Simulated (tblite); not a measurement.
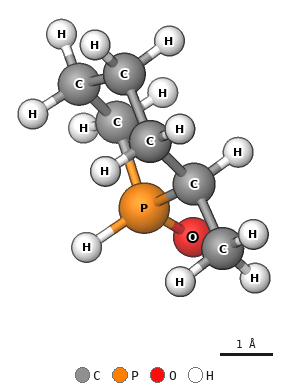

This is the input geometry for a relaxation of C₆H₁₃OP. Style: ball-and-stick. Shown from a free direction.

Theory: GFN2-xTB geometry optimisation, gas phase in tblite 0.8.0.

```xyz
21

C     2.5194    0.0591    0.0755
C     1.0117    0.1891    0.3442
C     0.3627   -1.2010    0.3716
C    -1.1329   -1.1219    0.7244
C    -1.9675   -0.3083   -0.2423
C    -1.5083    1.1402   -0.3231
P     0.2165    1.2651   -0.9008
O     0.7000    2.6847   -0.6940
H     2.9879    1.0462    0.0868
H     2.6848   -0.3784   -0.9063
H     3.0008   -0.5626    0.8276
H     0.8757    0.6596    1.3332
H     0.4533   -1.6661   -0.6072
H     0.8674   -1.8453    1.0893
H    -1.5358   -2.1411    0.7661
H    -1.2453   -0.7161    1.7557
H    -3.0171   -0.3335    0.0592
H    -1.9037   -0.7644   -1.2462
H    -1.5849    1.6196    0.6689
H    -2.1307    1.7031   -1.0100
H     0.3370    0.6887   -2.1730
```

Where does the relaxation end?

The largest move after the best rigid fit is that of H21, 0.20 Å. Largest moves by element: H 0.20 Å, P 0.18 Å, C 0.09 Å, O 0.04 Å. Near-neighbour distances that change, for instance: P7–O8 1.514 → 1.464 Å, C4–H16 1.114 → 1.093 Å, C1–C2 1.537 → 1.523 Å, C4–C5 1.514 → 1.527 Å. Bond angles that change, for instance: C2–P7–O8 108.7° → 115.9°, C2–P7–H21 109.8° → 102.9°, C6–P7–O8 108.8° → 115.2°. Over 56 geometry steps the energy falls by 0.301 eV.

The structure at the end:

```xyz
21

C     2.5201    0.0564    0.0353
C     1.0463    0.1429    0.4099
C     0.3373   -1.2059    0.3699
C    -1.1372   -1.1009    0.7549
C    -1.9610   -0.3276   -0.2729
C    -1.5477    1.1356   -0.3457
P     0.2273    1.3195   -0.7336
O     0.7328    2.6937   -0.7072
H     2.9499    1.0567    0.0160
H     2.6333   -0.3828   -0.9555
H     3.0726   -0.5513    0.7501
H     0.9524    0.5844    1.4115
H     0.4177   -1.6234   -0.6369
H     0.8412   -1.8945    1.0537
H    -1.5499   -2.1077    0.8515
H    -1.2237   -0.6132    1.7290
H    -3.0204   -0.3909   -0.0110
H    -1.8350   -0.7891   -1.2551
H    -1.7040    1.6421    0.6131
H    -2.1196    1.6822   -1.1013
H     0.3585    0.6906   -1.9761
```

The end point in the same view:

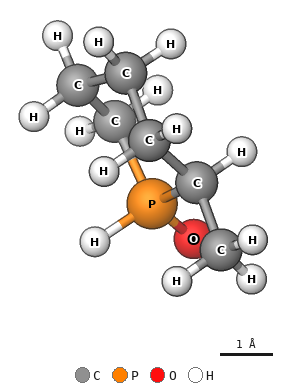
